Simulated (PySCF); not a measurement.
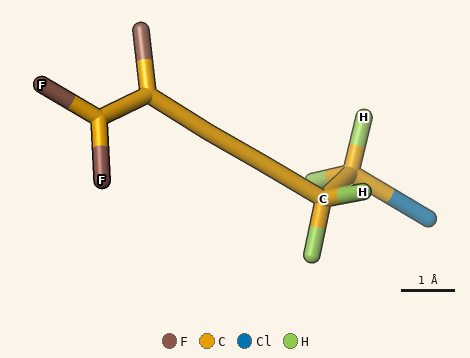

**Figure 1.** The structure (stick view, seen at a tilt). Bond lengths as drawn: C–C 1.20 to 1.53 Å, C–Cl 1.79 Å, C–F 1.32 to 1.35 Å and C–H 1.09 Å.

## C6H4ClF3: NMR shielding calculation

The run: NMR shielding calculation of C6H4ClF3. Method and program: GIAO BLYP/def2-SVP NMR shielding, non-relativistic, gas phase (PySCF 2.14.0).

The geometry comes from this level: GFN2-xTB. It belongs to a series of runs on one base structure; here: BLYP/def2-SVP; guess atom. Figures and captions count atoms from 1; the log counts them from 0 in places.

## Input file
```
{"job": {"kind": "nmr", "xc": "BLYP", "basis": "def2-SVP", "pop": true, "scf": {"guess": "atom"}}, "charge": 0, "multiplicity": 1}
F     -3.019951    -1.529389    -0.891742
C     -3.278968    -0.534713    -0.053437
F     -4.581084    -0.340324     0.069285
C     -2.322918     0.158643     0.570228
F     -2.673934     1.153447     1.408731
C     -0.944377    -0.084956     0.409632
C      0.242938    -0.258204     0.312365
C      1.662850    -0.479481     0.177522
C      2.438464     0.791612     0.517325
Cl     4.191736     0.493841     0.353521
H      1.964445    -1.287975     0.849167
H      1.880798    -0.787317    -0.848502
H      2.256659     1.100492     1.546524
H      2.182664     1.603852    -0.162760
```

The first line tells a small driver script what to run in PySCF; the rest is the geometry in Å.

Run on 1 CPU thread, shared host.

Run as:
```bash
OMP_NUM_THREADS=1 python <driver script> task.json out
```

## The program's output
```
final grid: 135296 points
cycle   1  E = -989.5641080395  dE =  2.336e+00  |g| = 1.234e+00  |ddm| = 5.455e+00
cycle   2  E = -988.6088367274  dE =  9.553e-01  |g| = 2.111e+00  |ddm| = 4.940e+00
cycle   3  E = -989.8233660947  dE = -1.215e+00  |g| = 7.599e-01  |ddm| = 4.450e+00
cycle   4  E = -989.9722063650  dE = -1.488e-01  |g| = 3.161e-01  |ddm| = 1.124e+00
cycle   5  E = -989.9871197460  dE = -1.491e-02  |g| = 2.016e-01  |ddm| = 4.490e-01
cycle   6  E = -989.9961300362  dE = -9.010e-03  |g| = 7.176e-02  |ddm| = 2.501e-01
cycle   7  E = -989.9974338334  dE = -1.304e-03  |g| = 1.132e-02  |ddm| = 9.704e-02
cycle   8  E = -989.9974617118  dE = -2.788e-05  |g| = 4.958e-03  |ddm| = 1.714e-02
cycle   9  E = -989.9974665890  dE = -4.877e-06  |g| = 1.095e-03  |ddm| = 5.937e-03
cycle  10  E = -989.9974667265  dE = -1.375e-07  |g| = 6.149e-04  |ddm| = 1.628e-03
cycle  11  E = -989.9974667967  dE = -7.015e-08  |g| = 1.161e-04  |ddm| = 6.158e-04
cycle  12  E = -989.9974667995  dE = -2.887e-09  |g| = 4.511e-05  |ddm| = 1.580e-04
cycle  13  E = -989.9974667999  dE = -3.274e-10  |g| = 1.397e-05  |ddm| = 5.263e-05
converged SCF energy = -989.9974667999

GIAO shielding tensors (ppm)
atom      isotropic    diamagn.    paramagn.     s11        s22        s33       span
  0 F      282.490     484.944    -202.454    265.710    271.918    309.843     44.132
  1 C       25.336     255.900    -230.564    -27.269     38.668     64.608     91.876
  2 F      261.632     458.328    -196.696    211.686    265.968    307.242     95.557
  3 C       72.411     260.221    -187.810     31.107     85.644    100.480     69.373
  4 F      357.452     465.755    -108.303    304.462    375.896    391.998     87.536
  5 C      119.194     263.407    -144.212     40.528     52.012    265.042    224.514
  6 C       88.670     257.783    -169.113     19.648     42.921    203.441    183.793
  7 C      161.801     257.497     -95.695    141.647    160.012    183.745     42.099
  8 C      141.947     244.858    -102.910    113.343    137.488    175.011     61.668
  9 Cl     837.340    1141.642    -304.302    659.761    769.439   1082.820    423.059
 10 H       28.939      30.246      -1.307     23.952     30.013     32.852      8.900
 11 H       29.029      32.560      -3.531     24.202     30.049     32.837      8.635
 12 H       28.261      29.809      -1.548     22.487     28.803     33.493     11.006
 13 H       28.265      30.962      -2.697     22.551     28.765     33.479     10.928
```

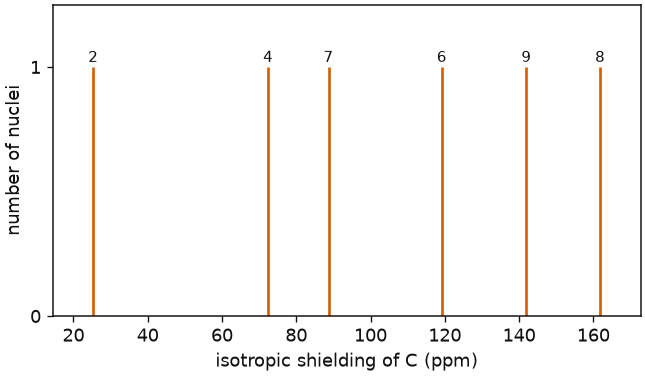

**Figure 2.** Isotropic shieldings of the carbon nuclei in this fixed geometry, labelled by atom number; shielding grows to the right, so chemical shift grows to the left. The least shielded is C2 (25.3 ppm), the most shielded C8 (161.8 ppm).

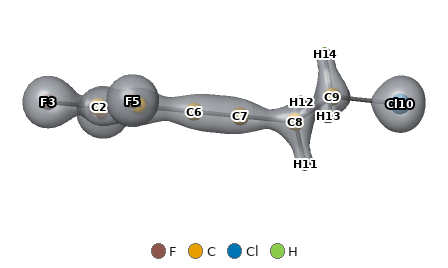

**Figure 3.** Isosurface of the electron density at 1.5 e/Å³ (grey), seen from the side. At this value the surface falls into two separate pieces. It is pinched off along the C–Cl (1.79 Å) contacts. On the grid the lowest density along these lines, outside the cores, is 2.7 e/Å³ (C–C, 1.20 Å), 1.9 e/Å³ (C–F, 1.32 Å), 1.2 e/Å³ (C–Cl, 1.79 Å) and 1.9 e/Å³ (C–H, 1.09 Å).

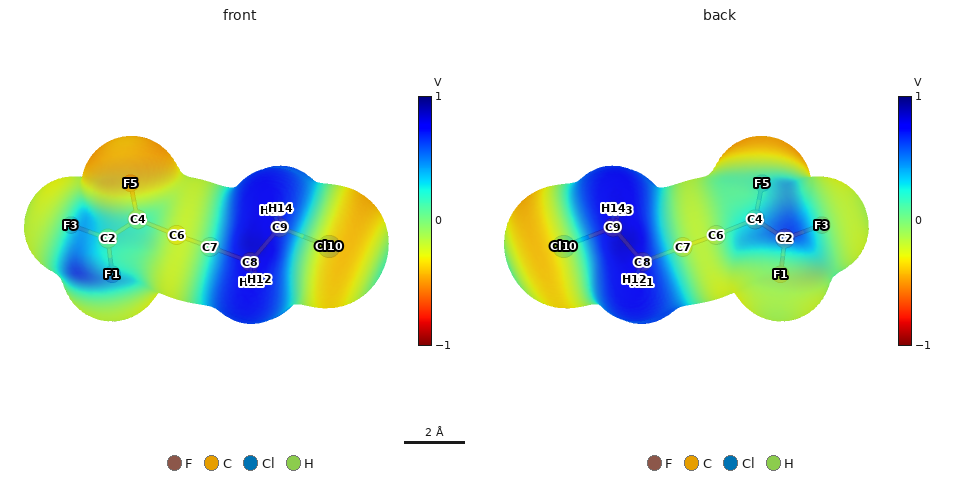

**Figure 4.** The molecular electrostatic potential painted on the density surface at 0.001 e/bohr³, seen at a tilt and from behind; the colour scale runs from red (negative) to blue (positive). A positive charge is drawn to the negative regions and a negative charge to the positive ones. Its dipole moment is 0.49 D.

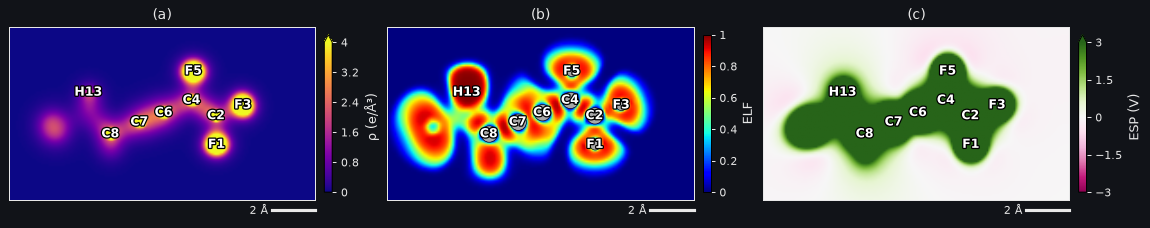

**Figure 5.** (a) electron density; (b) electron localisation function; (c) molecular electrostatic potential on the plane of atoms C2, C4 and F5. Grey discs, where drawn, cover atomic cores. C–C (1.20 Å): ρ at the midpoint is about 2.7 e/Å³; the ELF peaks at about 0.85 between the atoms (a double or triple bond). C–C (1.34 Å): ρ at the midpoint is about 2.3 e/Å³; the ELF peaks at about 0.90 between the atoms; a multiple bond by its length, whose ELF region spreads away from the axis.

## Summary

- outcome: converged
- total energy: −989.997467 hartree
- HOMO: −5.50 eV
- LUMO: −1.38 eV
- dipole moment: 0.49 D
- isotropic shielding, F: 261.6 to 357.5 ppm
- isotropic shielding, C: 25.3 to 161.8 ppm
- isotropic shielding, Cl: 837.3 ppm
- isotropic shielding, H: 28.3 to 29.0 ppm
- wall time: 37 s
- peak memory: 0.67 GiB

## Notes

Settings chosen away from the usual ones: BLYP/def2-SVP; guess atom.

Hardware used: one thread of Arm Neoverse V1. The machine was shared with other jobs.
